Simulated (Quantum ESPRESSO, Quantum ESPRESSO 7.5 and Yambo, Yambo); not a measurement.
**A GW chain in Yambo: HfTe2 (2H monolayer)**

Wanted: ground state, empty states, screening and self-energy for HfTe2 (2H monolayer).

Program: Quantum ESPRESSO 7.5 and Yambo 5.3.0. Level of theory: PBE and many-body steps on it, plane waves. Results are calculated unless marked as measured.

**1. Starting point**

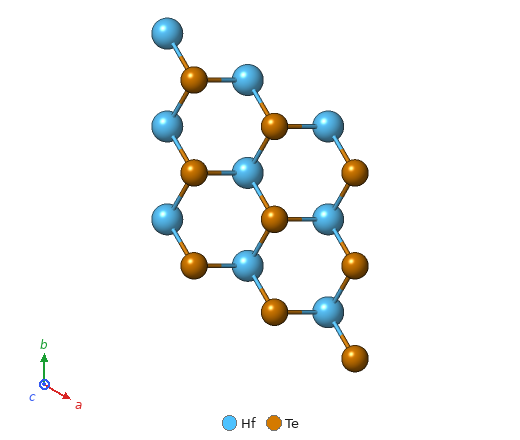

Start, viewed from above; hafnium blue, tellurium orange. 3×3×1 cells are drawn.

The cell holds 3 atoms: 1 Hf and 2 Te. Its edges and angles: a = 3.925 Å, b = 3.925 Å, c = 17.000 Å, α = 90.0°, β = 90.0°, γ = 120.0°. Vacuum lies along c.

The structure was relaxed with PBE. The runs that relaxed it are not among those shown. Spin-orbit coupling is left out unless a step names it.

**2. Ground state**

This step: Quantum ESPRESSO 7.5; DFT, PBE, plane waves, norm-conserving pseudopotentials.

The ground-state density comes first.

pw.in

```
&control
  calculation = 'scf'
  prefix = 'x'
  outdir = 'o'
  pseudo_dir = 'pseudo'
/
&system
  ibrav = 0
  nat = 3
  ntyp = 2
  ecutwfc = 88.0
  nbnd = 35
  force_symmorphic = .true.
/
&electrons
  conv_thr = 1e-10
  electron_maxstep = 80
  mixing_beta = 0.5
/
ATOMIC_SPECIES
  Hf 178.49 Hf.upf
  Te 127.6 Te.upf
CELL_PARAMETERS angstrom
  3.9247833310 0.0000000002 0.0000000000
  -1.9623916657 3.3989620689 0.0000000000
  0.0000000000 0.0000000000 17.0000000000
ATOMIC_POSITIONS crystal
  Hf 0.3333333333 0.6666666667 0.5000000000
  Te 0.6666666667 0.3333333333 0.6085994027
  Te 0.6666666667 0.3333333333 0.3914005973
K_POINTS automatic
  9 9 1 0 0 0
```

Started as:

```
OMP_NUM_THREADS=1 mpirun -n 4 pw.x -nk 4 -in pw.in > pw.out
```

The program printed:

```text
Program PWSCF v.7.5 starts

     This program is part of the open-source Quantum ESPRESSO suite
     for quantum simulation of materials; please cite
         "P. Giannozzi et al., J. Phys.:Condens. Matter 21 395502 (2009);
         "P. Giannozzi et al., J. Phys.:Condens. Matter 29 465901 (2017);
         "P. Giannozzi et al., J. Chem. Phys. 152 154105 (2020);
     in publications or presentations arising from this work. More details at
     Message from routine setup:
     using ibrav=0 with symmetry is DISCOURAGED, use correct ibrav instead

     G-vector sticks info

     bravais-lattice index     =            0
     lattice parameter (alat)  =       7.4168  a.u.
     unit-cell volume          =    1530.4091 (a.u.)^3
     number of atoms/cell      =            3
     number of atomic types    =            2
     number of electrons       =        60.00
     number of Kohn-Sham states=           35
     kinetic-energy cutoff     =      88.0000  Ry
     charge density cutoff     =     352.0000  Ry
     scf convergence threshold =      1.0E-10
     mixing beta               =       0.5000
     number of iterations used =            8  plain     mixing
     Exchange-correlation= PBE
                           (   1   4   3   4   0   0   0)

     celldm(1)=   7.416766  celldm(2)=   0.000000  celldm(3)=   0.000000
     celldm(4)=   0.000000  celldm(5)=   0.000000  celldm(6)=   0.000000

     crystal axes: (cart. coord. in units of alat)
               a(1) = (   1.000000   0.000000   0.000000 )
               a(2) = (  -0.500000   0.866025   0.000000 )
               a(3) = (   0.000000   0.000000   4.331449 )

     reciprocal axes: (cart. coord. in units 2 pi/alat)
               b(1) = (  1.000000  0.577350 -0.000000 )
               b(2) = ( -0.000000  1.154701  0.000000 )
               b(3) = (  0.000000 -0.000000  0.230870 )
     Pseudo is Norm-conserving + core correction, Zval = 12.0
     Generated using ONCVPSP code by D. R. Hamann
     Using radial grid of 1656 points,  8 beta functions with:
     Pseudo is Norm-conserving + core correction, Zval = 24.0
     Generated using ONCVPSP code by D. R. Hamann
     Using radial grid of 1294 points,  8 beta functions with:
     Hf               12.00   178.49000     Hf( 1.00)
     Te               24.00   127.60000     Te( 1.00)

     12 Sym. Ops. (no inversion) found

   Cartesian axes

     site n.     atom                  positions (alat units)
         1        Hf     tau(   1) = (  -0.0000000   0.5773503   2.1657246  )
         2        Te     tau(   2) = (   0.5000000   0.2886751   2.6361175  )
         3        Te     tau(   3) = (   0.5000000   0.2886751   1.6953318  )

     number of k points=    12
                       cart. coord. in units 2pi/alat
        k(    1) = (   0.0000000   0.0000000   0.0000000), wk =   0.0246914
        k(    2) = (  -0.0000000   0.1283001   0.0000000), wk =   0.1481481
        k(    3) = (  -0.0000000   0.2566001   0.0000000), wk =   0.1481481
        k(    4) = (  -0.0000000   0.3849002   0.0000000), wk =   0.1481481
        k(    5) = (  -0.0000000   0.5132002   0.0000000), wk =   0.1481481
        k(    6) = (   0.1111111   0.1924501   0.0000000), wk =   0.1481481
        k(    7) = (   0.1111111   0.3207501   0.0000000), wk =   0.2962963
        k(    8) = (   0.1111111   0.4490502   0.0000000), wk =   0.2962963
        k(    9) = (   0.1111111   0.5773503   0.0000000), wk =   0.1481481
        k(   10) = (   0.2222222   0.3849002   0.0000000), wk =   0.1481481
        k(   11) = (   0.2222222   0.5132002   0.0000000), wk =   0.2962963
        k(   12) = (   0.3333333   0.5773503   0.0000000), wk =   0.0493827

     Dense  grid:   170723 G-vectors     FFT dimensions: (  45,  45, 192)

     Initial potential from superposition of free atoms

     starting charge      59.9977, renormalised to      60.0000
     Starting wfcs are   36 randomized atomic wfcs

     per-process dynamical memory:   149.2 Mb

     Self-consistent Calculation

     iteration #  1     ecut=    88.00 Ry     beta= 0.50

     Threshold (ethr) on eigenvalues was too large:
     Diagonalizing with lowered threshold

     total energy              =   -1234.94832856 Ry
     estimated scf accuracy    <       0.09784634 Ry

     iteration #  2     ecut=    88.00 Ry     beta= 0.50

     total energy              =   -1234.94882785 Ry
     estimated scf accuracy    <       0.08382926 Ry

     iteration #  3     ecut=    88.00 Ry     beta= 0.50

     total energy              =   -1234.96646589 Ry
     estimated scf accuracy    <       0.03050167 Ry

     iteration #  4     ecut=    88.00 Ry     beta= 0.50

     total energy              =   -1234.97006670 Ry
     estimated scf accuracy    <       0.00089079 Ry

     iteration #  5     ecut=    88.00 Ry     beta= 0.50

     total energy              =   -1234.97016137 Ry
     estimated scf accuracy    <       0.00016016 Ry

     iteration #  6     ecut=    88.00 Ry     beta= 0.50

     total energy              =   -1234.97017997 Ry
     estimated scf accuracy    <       0.00000752 Ry

     iteration #  7     ecut=    88.00 Ry     beta= 0.50

     total energy              =   -1234.97018233 Ry
     estimated scf accuracy    <       0.00000220 Ry

     iteration #  8     ecut=    88.00 Ry     beta= 0.50

     total energy              =   -1234.97018277 Ry
     estimated scf accuracy    <       0.00000005 Ry

     iteration #  9     ecut=    88.00 Ry     beta= 0.50

     total energy              =   -1234.97018275 Ry
     estimated scf accuracy    <       0.00000015 Ry

     iteration # 10     ecut=    88.00 Ry     beta= 0.50

     total energy              =   -1234.97018277 Ry
     estimated scf accuracy    <          6.0E-10 Ry

     iteration # 11     ecut=    88.00 Ry     beta= 0.50

     total energy              =   -1234.97018277 Ry
     estimated scf accuracy    <          2.7E-10 Ry

     iteration # 12     ecut=    88.00 Ry     beta= 0.50

     End of self-consistent calculation

          k = 0.0000 0.0000 0.0000 ( 21239 PWs)   bands (ev):

  -157.4926-157.4926-107.5308-107.5308-107.5308-107.5308-107.4912-107.4912
   -61.4868 -34.8111 -34.8111 -34.8092 -34.8092 -34.7789 -34.7789 -34.7757
   -34.7757 -34.7675 -34.7606 -30.0702 -30.0702 -29.9942 -10.4375  -9.4359
    -3.1184   0.0114   0.0114   0.1960   0.8956   0.8956   2.4165   4.2381
     4.2381   4.4062   4.4062

          k =-0.0000 0.1283 0.0000 ( 21253 PWs)   bands (ev):

  -157.4926-157.4926-107.5308-107.5308-107.5308-107.5308-107.4912-107.4912
   -61.4866 -34.8109 -34.8104 -34.8096 -34.8088 -34.7792 -34.7791 -34.7762
   -34.7759 -34.7670 -34.7602 -30.0790 -30.0721 -29.9917 -10.3194  -9.3713
    -2.9700  -0.5056  -0.0025   0.0822   0.6684   0.7172   2.2970   4.0688
     4.0740   4.2627   4.5032

          k =-0.0000 0.2566 0.0000 ( 21299 PWs)   bands (ev):

  -157.4926-157.4926-107.5308-107.5308-107.5308-107.5308-107.4912-107.4912
   -61.4860 -34.8105 -34.8103 -34.8091 -34.8075 -34.7796 -34.7793 -34.7773
   -34.7759 -34.7665 -34.7596 -30.1013 -30.0770 -29.9855  -9.9956  -9.1958
    -2.5793  -1.5399  -0.6889   0.2091   0.2496   0.4550   1.8572   3.9179
     4.0341   4.1965   5.0249

          k =-0.0000 0.3849 0.0000 ( 21333 PWs)   bands (ev):

     [... further k-points ...]

     highest occupied, lowest unoccupied level (ev):     0.8956    1.2942

!    total energy              =   -1234.97018277 Ry
     estimated scf accuracy    <          1.0E-11 Ry

     The total energy is the sum of the following terms:
     one-electron contribution =   -3021.44400773 Ry
     hartree contribution      =    1469.19288406 Ry
     xc contribution           =    -173.13397003 Ry
     ewald contribution        =     490.41491094 Ry

     convergence has been achieved in  12 iterations

     XML data file, charge density, pseudopotentials, collected wavefunctions

=------------------------------------------------------------------------------=
   JOB DONE.
=------------------------------------------------------------------------------=
```

It took 59 s on 4 MPI ranks of Arm Neoverse V1, shared host; peak memory 0.99 GiB; 4 min of CPU time.

Numbers from this step:

```yaml
total_energy: -16802.6253 eV
gap: 0.3986 eV
k_of_the_valence_top: 0, 0, 0
k_of_the_conduction_bottom: 0, 0.4444, 0
least_direct_gap: 0.8099 eV
```

The gap is indirect, with the least direct gap 0.41 eV higher.

**3. Bands along the symmetry lines**

Levels along a band path, at the cheap level, show where the edges lie and whether the meshes to come will hold them.

pw.in

```
&control
  calculation = 'bands'
  prefix = 'x'
  outdir = 'o'
  pseudo_dir = 'pseudo'
/
&system
  ibrav = 0
  nat = 3
  ntyp = 2
  ecutwfc = 88.0
  nbnd = 36
  force_symmorphic = .true.
/
&electrons
  conv_thr = 1e-9
  electron_maxstep = 80
  diago_full_acc = .true.
  diago_thr_init = 5e-6
/
ATOMIC_SPECIES
  Hf 178.49 Hf.upf
  Te 127.6 Te.upf
CELL_PARAMETERS angstrom
  3.9247833310 0.0000000002 0.0000000000
  -1.9623916657 3.3989620689 0.0000000000
  0.0000000000 0.0000000000 17.0000000000
ATOMIC_POSITIONS crystal
  Hf 0.3333333333 0.6666666667 0.5000000000
  Te 0.6666666667 0.3333333333 0.6085994027
  Te 0.6666666667 0.3333333333 0.3914005973
K_POINTS crystal
  25
  0.00000000 0.00000000 0.00000000 1
  0.06250000 0.00000000 0.00000000 1
  0.12500000 0.00000000 0.00000000 1
  0.18750000 0.00000000 0.00000000 1
  0.25000000 0.00000000 0.00000000 1
  0.31250000 0.00000000 0.00000000 1
  0.37500000 0.00000000 0.00000000 1
  0.43750000 0.00000000 0.00000000 1
  0.50000000 0.00000000 0.00000000 1
  0.47916667 0.04166667 0.00000000 1
  0.45833333 0.08333333 0.00000000 1
  0.43750000 0.12500000 0.00000000 1
  0.41666666 0.16666666 0.00000000 1
  0.39583333 0.20833333 0.00000000 1
  0.37500000 0.25000000 0.00000000 1
  0.35416666 0.29166666 0.00000000 1
  0.33333333 0.33333333 0.00000000 1
  0.29166666 0.29166666 0.00000000 1
  0.25000000 0.25000000 0.00000000 1
  0.20833333 0.20833333 0.00000000 1
  0.16666666 0.16666666 0.00000000 1
  0.12500000 0.12500000 0.00000000 1
  0.08333333 0.08333333 0.00000000 1
  0.04166667 0.04166667 0.00000000 1
  0.00000000 0.00000000 0.00000000 1
```

The program printed:

```text
[banner, memory and clock lines left out]
Program PWSCF v.7.5 starts

     Atomic positions and unit cell read from directory:
     o/x.save/

     Message from routine setup:
     using ibrav=0 with symmetry is DISCOURAGED, use correct ibrav instead

     G-vector sticks info

     bravais-lattice index     =            0
     lattice parameter (alat)  =       7.4168  a.u.
     unit-cell volume          =    1530.4091 (a.u.)^3
     number of atoms/cell      =            3
     number of atomic types    =            2
     number of electrons       =        60.00
     number of Kohn-Sham states=           36
     kinetic-energy cutoff     =      88.0000  Ry
     charge density cutoff     =     352.0000  Ry
     Exchange-correlation= PBE
                           (   1   4   3   4   0   0   0)

     celldm(1)=   7.416766  celldm(2)=   0.000000  celldm(3)=   0.000000
     celldm(4)=   0.000000  celldm(5)=   0.000000  celldm(6)=   0.000000

     crystal axes: (cart. coord. in units of alat)
               a(1) = (   1.000000   0.000000   0.000000 )
               a(2) = (  -0.500000   0.866025   0.000000 )
               a(3) = (   0.000000   0.000000   4.331449 )

     reciprocal axes: (cart. coord. in units 2 pi/alat)
               b(1) = (  1.000000  0.577350 -0.000000 )
               b(2) = ( -0.000000  1.154701  0.000000 )
               b(3) = (  0.000000 -0.000000  0.230870 )
     Pseudo is Norm-conserving + core correction, Zval = 12.0
     Generated using ONCVPSP code by D. R. Hamann
     Using radial grid of 1656 points,  8 beta functions with:
     Pseudo is Norm-conserving + core correction, Zval = 24.0
     Generated using ONCVPSP code by D. R. Hamann
     Using radial grid of 1294 points,  8 beta functions with:
     Hf               12.00   178.49000     Hf( 1.00)
     Te               24.00   127.60000     Te( 1.00)

     12 Sym. Ops. (no inversion) found

   Cartesian axes

     site n.     atom                  positions (alat units)
         1        Hf     tau(   1) = (  -0.0000000   0.5773503   2.1657246  )
         2        Te     tau(   2) = (   0.5000000   0.2886751   2.6361175  )
         3        Te     tau(   3) = (   0.5000000   0.2886751   1.6953318  )

     number of k points=    25
                       cart. coord. in units 2pi/alat
        k(    1) = (   0.0000000   0.0000000   0.0000000), wk =   0.0800000
        k(    2) = (   0.0625000   0.0360844   0.0000000), wk =   0.0800000
        k(    3) = (   0.1250000   0.0721688   0.0000000), wk =   0.0800000
[...]
[... 13 further rows ...]
        k(   24) = (   0.0416667   0.0721688   0.0000000), wk =   0.0800000
        k(   25) = (   0.0000000   0.0000000   0.0000000), wk =   0.0800000

     Dense  grid:   170723 G-vectors     FFT dimensions: (  45,  45, 192)

     The potential is recalculated from file :
     o/x.save/charge-density

     Starting wfcs are   36 randomized atomic wfcs

     Band Structure Calculation

     End of band structure calculation

          k = 0.0000 0.0000 0.0000 ( 21239 PWs)   bands (ev):

  -157.4926-157.4926-107.5308-107.5308-107.5308-107.5308-107.4913-107.4912
   -61.4868 -34.8111 -34.8111 -34.8092 -34.8092 -34.7789 -34.7789 -34.7757
   -34.7757 -34.7675 -34.7606 -30.0702 -30.0702 -29.9942 -10.4375  -9.4359
    -3.1185   0.0114   0.0114   0.1960   0.8957   0.8957   2.4165   4.2381
     4.2381   4.4062   4.4062   4.8057

          k = 0.0625 0.0361 0.0000 ( 21261 PWs)   bands (ev):

  -157.4926-157.4926-107.5308-107.5308-107.5308-107.5308-107.4913-107.4912
[...]
4.2428   4.3292   4.3556   5.0746

          k = 0.1250 0.0722 0.0000 ( 21265 PWs)   bands (ev):

  -157.4926-157.4926-107.5308-107.5308-107.5308-107.5308-107.4913-107.4912
[...]
4.0624   4.2317   4.5636   5.5572

[...]
k = 0.0417 0.0722 0.0000 ( 21245 PWs)   bands (ev):

  -157.4926-157.4926-107.5308-107.5308-107.5308-107.5308-107.4913-107.4912
[...]
4.2084   4.3371   4.3606   5.1455

          k = 0.0000 0.0000 0.0000 ( 21239 PWs)   bands (ev):

  -157.4926-157.4926-107.5308-107.5308-107.5308-107.5308-107.4913-107.4912
[...]
-34.7757 -34.7675 -34.7606 -30.0702 -30.0702 -29.9942 -10.4375  -9.4359
    -3.1185   0.0114   0.0114   0.1960   0.8957   0.8957   2.4165   4.2381
     4.2381   4.4062   4.4062   4.8057

     XML data file, pseudopotentials, collected wavefunctions
```

Run time: 24 s. Hardware: 4 MPI ranks; peak memory 0.77 GiB.

This step gave:

| Quantity | Value |
| --- | --- |
| gap | 0.3975 eV |
| k of the valence top | 0, 0, 0 |
| k of the conduction bottom | 0.4375, 0, 0 |
| least direct gap | 0.8106 eV |

The gap is 0.397 eV, −0.001 eV from the run before at this level.

The electronic bands at the labelled points (eV, zero at the top of the highest filled band):

```csv
point,band 27,band 28,band 29,band 30,band 31,band 32,band 33,band 34
Γ,-0.88,-0.70,0.00,0.00,1.52,3.34,3.34,3.51
M,-2.45,-1.35,-0.57,-0.40,0.41,3.21,3.28,3.84
K,-2.77,-2.28,-1.93,-0.65,1.41,2.31,3.80,4.05
Γ,-0.88,-0.70,0.00,0.00,1.52,3.34,3.34,3.51
```

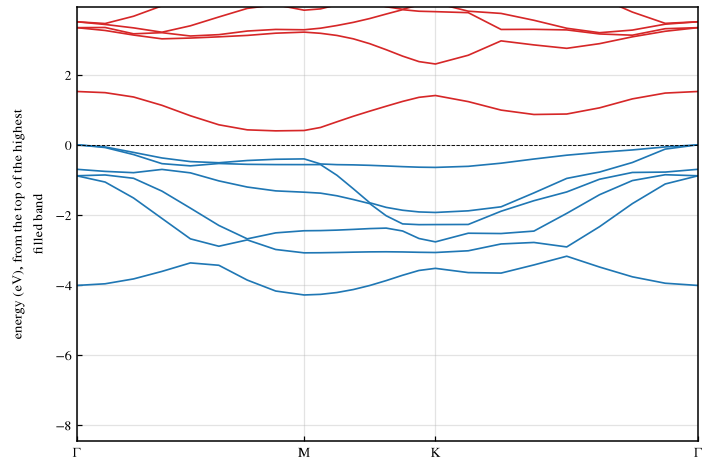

Electronic bands along the path; lines of filled and empty bands in two colours.

[end of part 1 of 3]

[Paths, hosts, dates, memory and timing lines, banners, echoed tables and standing remarks are left out of the program output.]

[Logs are printed without paths, hosts, clocks, repeated set-up lines and the standing remarks that a program may print on its own settings, such as how far it seeks lower states.]

[Runs of the session that timed out or met a known fault of the program may be left out.]

[Hosts, paths, dates, database ids (printed as entryN), source tags and the programs' standing remarks are cut or masked in the printed files.]
